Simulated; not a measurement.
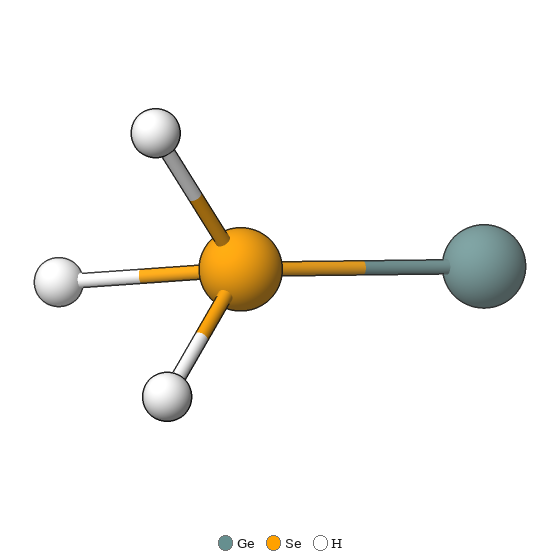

The picture shows a molecular structure as a ball-and-stick model. Every bond is drawn as one stick, whatever its order.

The species has charge −1 and is a spin singlet. The computed structure is the end point of a PBE-D4/def2-SVPD optimisation. No frequency run is at hand to confirm it as a minimum.

What is the molecular formula?

GeH₃Se⁻, 5 atoms: 1 germanium, 3 hydrogen and 1 selenium.

How many bonds of each kind are drawn?

3 Se–H, 1 Ge–Se. Sticks follow a distance rule.

The calculation behind this (5 atoms in its input) took 11 s (wall time) on 2 threads of AMD EPYC 9R14. The host was shared, and the program was a development build.
